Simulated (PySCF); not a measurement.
# C4H10BN: runs on many settings, part 2 of 2

PySCF 2.14.0. Atoms count from 0. Earlier steps stand in the parts before.

## (5) TDDFT and polarisability: PBE0/6-31++G**

Job settings and geometry (Å):

```
{"job": {"kind": "uv", "xc": "PBE0", "basis": "6-31++G**", "nstates": 12, "ntriplets": 2, "tda": true, "scf": {"max_cycle": 60}}, "charge": 0, "multiplicity": 1}
C      0.680694    -0.789231     0.151786
B      0.341060    -0.027031     0.040499
C      0.815405     0.668338     0.025722
N     -0.375564     0.031004    -0.044715
C     -1.044012    -0.308158    -0.086997
C     -0.972869     0.472584    -0.153771
H      0.967525    -0.818477     0.650102
H      1.062024    -0.909951    -0.262376
H      0.287493    -1.209389     0.153077
H      1.111848     0.728283     0.515601
H      1.204849     0.644850    -0.397715
H      0.506695     1.148121    -0.049666
H     -1.261704    -0.527426     0.396350
H     -1.154663    -0.619011    -0.556282
H     -1.139442     0.805571     0.282721
H     -1.033359     0.714653    -0.670372
```

Method: TDA PBE0/6-31++G**, vertical, gas phase, core orbitals frozen in the response.

The log of the run:

```text
final grid: 120752 points
cycle   1  E = -222.4870684448  dE =  2.380e+01  |g| = 3.386e+00  |ddm| = 3.029e+02
cycle   2  E = -202.2687900790  dE =  2.022e+01  |g| = 8.638e+00  |ddm| = 1.316e+04
cycle   3  E = -224.1396908620  dE = -2.187e+01  |g| = 9.189e-01  |ddm| = 1.323e+04
cycle   4  E = -224.2782117710  dE = -1.385e-01  |g| = 4.068e-01  |ddm| = 1.397e+02
cycle   5  E = -224.2993850533  dE = -2.117e-02  |g| = 1.020e-01  |ddm| = 7.457e+00
cycle   6  E = -224.3008926474  dE = -1.508e-03  |g| = 2.330e-02  |ddm| = 3.604e+00
cycle   7  E = -224.3009794902  dE = -8.684e-05  |g| = 3.273e-03  |ddm| = 1.474e+00
cycle   8  E = -224.3009808908  dE = -1.401e-06  |g| = 6.005e-04  |ddm| = 8.943e-02
cycle   9  E = -224.3009809449  dE = -5.405e-08  |g| = 6.372e-05  |ddm| = 4.806e-02
cycle  10  E = -224.3009809459  dE = -1.030e-09  |g| = 1.196e-05  |ddm| = 1.148e-02
cycle  11  E = -224.3009809460  dE = -5.127e-11  |g| = 1.417e-06  |ddm| = 1.348e-03
converged SCF energy = -224.3009809460

Static polarisability (au): isotropic 28.765, principal 21.227 29.488 35.578

Singlet excitations
state   eV       nm        f      main configurations
  1   3.9268    315.7   0.00240   H->L 0.98
  2   4.4300    279.9   0.00000   H->L+1 0.98
  3   4.7284    262.2   0.00842   H->L+2 0.98
  4   4.7917    258.7   0.00392   H->L+3 0.99
  5   5.5489    223.4   0.00001   H->L+4 0.95
  6   5.5790    222.2   0.00002   H->L+5 0.99
  7   5.7244    216.6   0.05414   H-1->L 0.98
  8   5.8136    213.3   0.00217   H->L+6 0.95
  9   5.8346    212.5   0.02243   H->L+8 0.95
 10   5.8604    211.6   0.00237   H->L+7 0.99
 11   5.9140    209.6   0.01990   H-2->L 0.95
 12   6.3029    196.7   0.01498   H-1->L+1 0.94

Triplet excitations (Tamm-Dancoff, eV): 3.8952 4.4121
```

Wall time 23 s (1 thread of Arm Neoverse V2, shared host); peak memory 0.72 GiB.

A normal end doesn't make this result sound: all coordinates were scaled by 0.529, as when Å and bohr are mixed up. Its HOMO lies at -5.03 eV, against -6.00 eV in step 2 (OLYP/pcSseg-1), a different level, so the two don't compare directly.

## (6) Shielding tensors: PBE0/cc-pVDZ in acetonitrile

Job settings and geometry (Å):

```
{"job": {"kind": "nmr", "xc": "PBE0", "basis": "cc-pVDZ", "solvent": "acetonitrile", "pop": false}, "charge": 0, "multiplicity": 1}
C      1.286757    -1.491930     0.286931
B      0.644725    -0.051099     0.076558
C      1.541409     1.263399     0.048624
N     -0.709950     0.058608    -0.084527
C     -1.973558    -0.582529    -0.164456
C     -1.839072     0.893353    -0.290683
H      1.828970    -1.547215     1.228926
H      2.007607    -1.720134    -0.495985
H      0.543465    -2.286179     0.289370
H      2.101792     1.376717     0.974671
H      2.277598     1.218998    -0.751825
H      0.957835     2.170362    -0.093886
H     -2.385074    -0.997025     0.749244
H     -2.182727    -1.170153    -1.051573
H     -2.153955     1.522819     0.534444
H     -1.953420     1.350951    -1.267244
```

Level: GIAO PBE0/cc-pVDZ NMR shielding, non-relativistic, IEF-PCM acetonitrile.

The log of the run:

```text
coarse grid: 12696 points
cycle   1  E = -237.7048987197  dE =  7.326e-01  |g| = 4.566e-01  |ddm| = 7.234e+00
cycle   2  E = -237.7017712121  dE =  3.128e-03  |g| = 4.774e-01  |ddm| = 1.861e+00
cycle   3  E = -237.7629564091  dE = -6.119e-02  |g| = 4.480e-02  |ddm| = 8.958e-01
cycle   4  E = -237.7632522690  dE = -2.959e-04  |g| = 2.555e-02  |ddm| = 8.848e-02
cycle   5  E = -237.7633851567  dE = -1.329e-04  |g| = 5.259e-03  |ddm| = 3.658e-02
cycle   6  E = -237.7633912911  dE = -6.134e-06  |g| = 1.738e-03  |ddm| = 1.051e-02
final grid: 120752 points
cycle   7  E = -237.7735998332  dE = -2.881e-05  |g| = 7.841e-03  |ddm| = 5.888e-02
cycle   8  E = -237.7735988608  dE =  9.723e-07  |g| = 8.219e-03  |ddm| = 2.967e-02
cycle   9  E = -237.7736164401  dE = -1.758e-05  |g| = 6.104e-04  |ddm| = 1.497e-02
cycle  10  E = -237.7736165135  dE = -7.333e-08  |g| = 1.885e-04  |ddm| = 9.875e-04
cycle  11  E = -237.7736165205  dE = -7.023e-09  |g| = 4.507e-05  |ddm| = 2.966e-04
cycle  12  E = -237.7736165210  dE = -5.376e-10  |g| = 1.012e-05  |ddm| = 9.901e-05
converged SCF energy = -237.7736165210

GIAO shielding tensors (ppm)
atom      isotropic    diamagn.    paramagn.     s11        s22        s33       span
  0 C      194.404     245.559     -51.155    184.992    193.600    204.621     19.630
  1 B       74.567     206.364    -131.797     45.061     57.965    120.675     75.615
  2 C      194.452     245.523     -51.072    185.010    193.699    204.645     19.635
  3 N      174.507     304.413    -129.906    116.789    133.439    273.293    156.504
  4 C      177.904     254.521     -76.616    139.789    180.671    213.254     73.465
  5 C      177.885     254.539     -76.654    139.817    180.638    213.201     73.383
  6 H       31.450      30.411       1.039     27.605     29.442     37.304      9.699
  7 H       31.448      30.406       1.042     27.630     29.409     37.305      9.675
  8 H       31.358      31.871      -0.513     26.556     30.865     36.653     10.096
  9 H       31.448      30.400       1.049     27.595     29.450     37.301      9.706
 10 H       31.448      30.395       1.053     27.629     29.411     37.305      9.677
 11 H       31.358      31.849      -0.491     26.567     30.833     36.674     10.107
 12 H       29.497      30.774      -1.278     24.390     26.147     37.952     13.562
 13 H       29.499      30.778      -1.279     24.383     26.159     37.955     13.572
 14 H       29.495      30.773      -1.278     24.380     26.154     37.953     13.573
 15 H       29.496      30.775      -1.279     24.385     26.155     37.949     13.564
```

It took 14 s on 1 thread of Arm Neoverse V2, shared host; peak memory 0.79 GiB.

In short: σ C4 177.9, C0 194.4, B1 74.6, N3 174.5, H12 29.50, H6 31.42 ppm (means over like atoms).

## (7) Run by run: NMR shifts

Isotropic shieldings (ppm), means over like atoms, with basis size and wall time:

```csv
run,C4,C0,H12,H6,B1,N3,functions,time
OLYP/pcSseg-1,160.4,178.5,29.55,31.33,60.8,161.4,152,23 s
PBE/pcSseg-1,159.5,177.6,29.44,31.24,56.5,155.7,152,23 s
PBE0/cc-pVDZ in acetonitrile,177.9,194.4,29.50,31.42,74.6,174.5,134,14 s
```

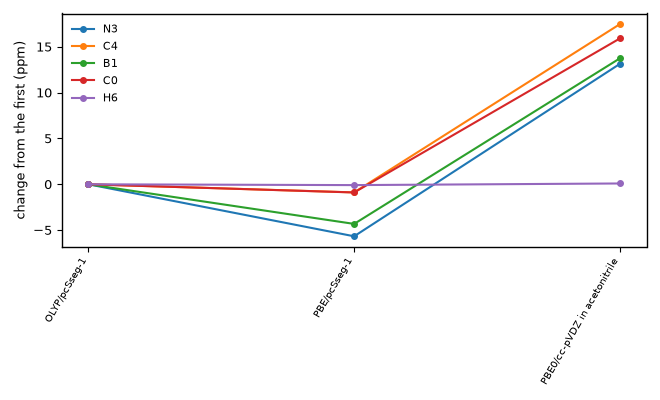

How five of the tabulated atoms move from run to run.

## (8) Outcome

The summary covers parts 1 to 2.

```
                                                               quantity                                            value
¹³C shifts against TMS (OLYP/pcSseg-1, means over atoms taken as alike)                                    22.9, 4.8 ppm
 ¹H shifts against TMS (OLYP/pcSseg-1, means over atoms taken as alike)                                   2.20, 0.41 ppm
                            ¹¹B shifts against BF3·OEt2 (OLYP/pcSseg-1)                                         36.5 ppm
                                 ¹⁵N shifts against NH3 (OLYP/pcSseg-1)                                        105.7 ppm
                         largest coupling of the table (PW91/def2-SVPD)  ¹J(C,H) C4–H12, 206.0 Hz (mean over like pairs)
                                           range of the shielding of N3                               155.7 to 174.5 ppm
                                          property runs in this session  5, of which 0 failed and 1 gave unsound results
```

Single values in the summary come from the first sound run of each kind (OLYP/pcSseg-1; PW91/def2-SVPD), which need not be the best level. H12, H13, H14, H15 (mean) (hydrogen on an aziridine ring carbon) lies farthest downfield among hydrogen, at 2.20 ppm; its carbon carries N, an electronegative neighbour. At OLYP/pcSseg-1: The largest span, 148 ppm, is at N3, where the paramagnetic term is -157 ppm. Of the pairs tabulated at PW91/def2-SVPD, C4–H12 (mean over like pairs) couples most strongly (206.0 Hz; Fermi contact 204.8 Hz). Couplings across rotatable bonds belong to this one conformer; where others are populated, the observed values are averages. In ppm, N3 moves most: its shielding spreads over 18.8 ppm, from 155.7 (PBE/pcSseg-1) to 174.5 (PBE0/cc-pVDZ in acetonitrile). Couplings from bases without tight functions are rough.
